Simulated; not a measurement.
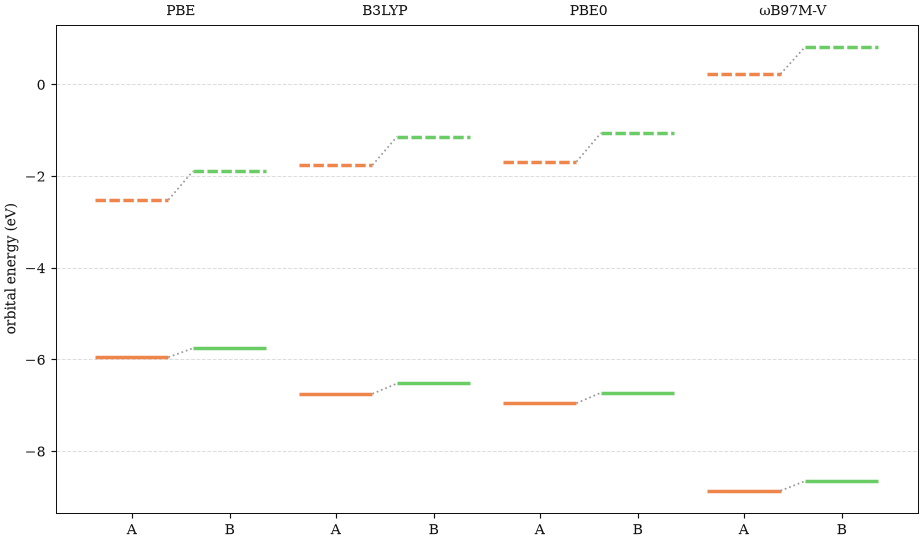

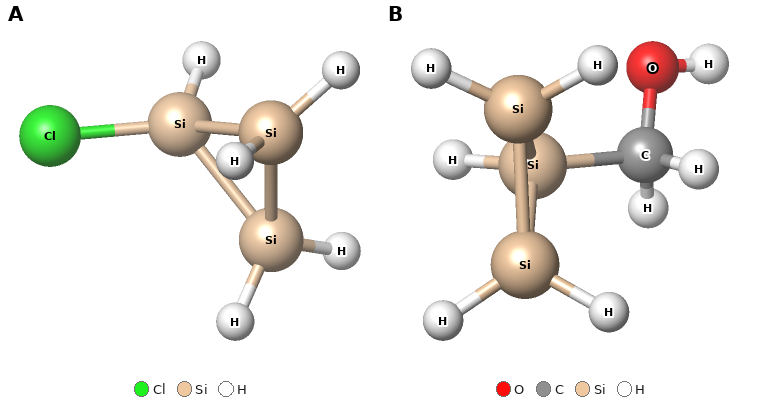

One change: A, Si₃H₅Cl (SMILES Cl[SiH]1[SiH2][SiH2]1), becomes B, CH₈OSi₃ (SMILES OC[SiH]1[SiH2][SiH2]1). Cl on Si is replaced by CH₃O (bound through C). HOMO (solid) and LUMO (dashed) computed in def2-TZVPP at PBE0-D4/def2-TZVP geometries, both minima by their frequencies, gas phase. Empty levels above zero depend strongly on the basis.

> What does the change do to HOMO and LUMO?

PBE: the HOMO rises by 0.20 eV, the LUMO rises by 0.62 eV, and the separation goes from 3.43 to 3.86 eV. B3LYP: the HOMO rises by 0.23 eV, the LUMO rises by 0.62 eV, and the separation goes from 4.99 to 5.38 eV. PBE0: the HOMO rises by 0.23 eV, the LUMO rises by 0.63 eV, and the separation goes from 5.27 to 5.67 eV. ωB97M-V: the HOMO rises by 0.21 eV, the LUMO rises by 0.59 eV, and the separation goes from 9.09 to 9.47 eV.

> Do the functionals agree on the effect?

They agree on the direction for both levels; the HOMO shift lies between 0.20 and 0.23 eV and the LUMO shift between 0.59 and 0.63 eV, while the separations themselves differ by up to 5.7 eV between functionals.

Known limits of this run: one conformer of each flexible molecule.
